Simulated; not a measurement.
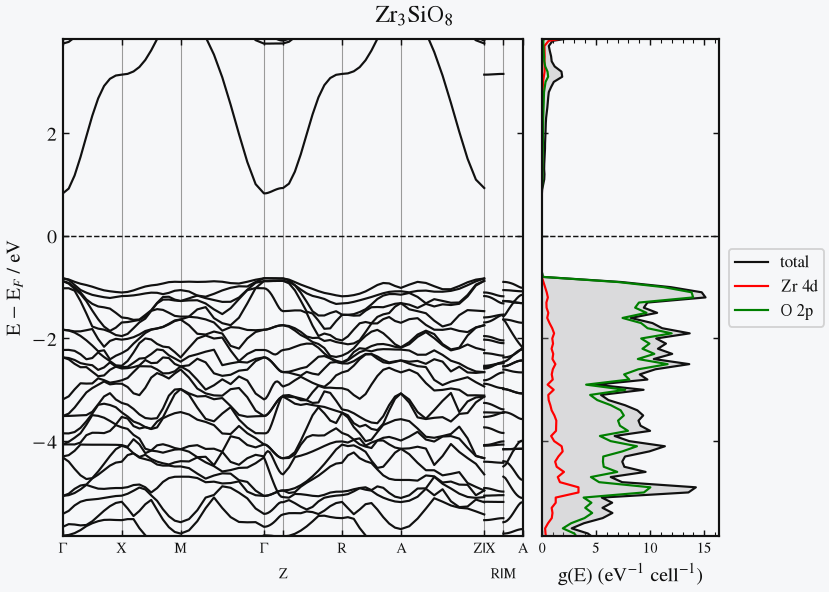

Band structure and density of states. Energies are counted from the Fermi level. The partial curves are projected on Löwdin-orthogonalised atomic shells.

This input was run:

```
crystal:
  lattice:
    - [3.5043909113, 0.0, 0.0]
    - [0.0, 3.5043909113, 0.0]
    - [0.0, 0.0, 10.7873024261]
  atoms:
    - { symbol: Zr, position: [0.0, 0.0, 0.5] }
    - { symbol: Zr, position: [0.5, 0.5, 0.2468761479] }
    - { symbol: Zr, position: [0.5, 0.5, 0.7531238521] }
    - { symbol: Si, position: [0.0, 0.0, 0.0] }
    - { symbol: O, position: [0.0, 0.5, 0.0717339174] }
    - { symbol: O, position: [0.0, 0.5, 0.5940553738] }
    - { symbol: O, position: [0.0, 0.5, 0.3402793513] }
    - { symbol: O, position: [0.0, 0.5, 0.8438722931] }
    - { symbol: O, position: [0.5, 0.0, 0.1561277069] }
    - { symbol: O, position: [0.5, 0.0, 0.6597206487] }
    - { symbol: O, position: [0.5, 0.0, 0.4059446262] }
    - { symbol: O, position: [0.5, 0.0, 0.9282660826] }
basis:
  ecutwfc: 420
kpoints:
  mp_grid: { grid: [8, 8, 4] }
  band_path:
    path:
      - [[0.0, 0.0, 0.0], [0.0, 0.5, 0.0], [0.5, 0.5, 0.0], [0.0, 0.0, 0.0], [0.0, 0.0, 0.5], [0.0, 0.5, 0.5], [0.5, 0.5, 0.5], [0.0, 0.0, 0.5]]
      - [[0.0, 0.5, 0.0], [0.0, 0.5, 0.5]]
      - [[0.5, 0.5, 0.0], [0.5, 0.5, 0.5]]
    npoints: 10
hamiltonian:
  xc: pbe
scf:
  occupations: { method: gaussian, width: 0.02 }
  n_extra_bands: 30
output:
  forces: true
  stress: true
  eigenvalues: true
  populations: true
  dos: { projected: true, de: 0.02, nscf_kmesh: { grid: [12, 12, 6] } }
  bader: false
  write_density: true
  write_potential: true
  elf: true
  volumetric_format: npy
```

Command:
```bash
dft run input.yaml --threads 1 --pin off --max-ram 2560MiB --backend cpu --events-out ev --progress --plain --runs-dir out
```

### Metal, semiconductor or insulator, and what is the gap?

A semiconductor. The gap along this path is 1.65 eV and direct: both edges lie at Γ.

### Which states form the top of the valence band?

By projected weight, the top eV of the valence band is O 2p almost alone.

The structure is an invented one, so it need not be a known or stable phase.

Cost: the PBE single point behind this (12 atoms in its input) took 2.6 min of wall time on one thread of Intel Xeon Platinum 8488C (Sapphire Rapids), with a peak memory of 0.9 GiB. The host was shared, so the time is rough. The program was a development build.
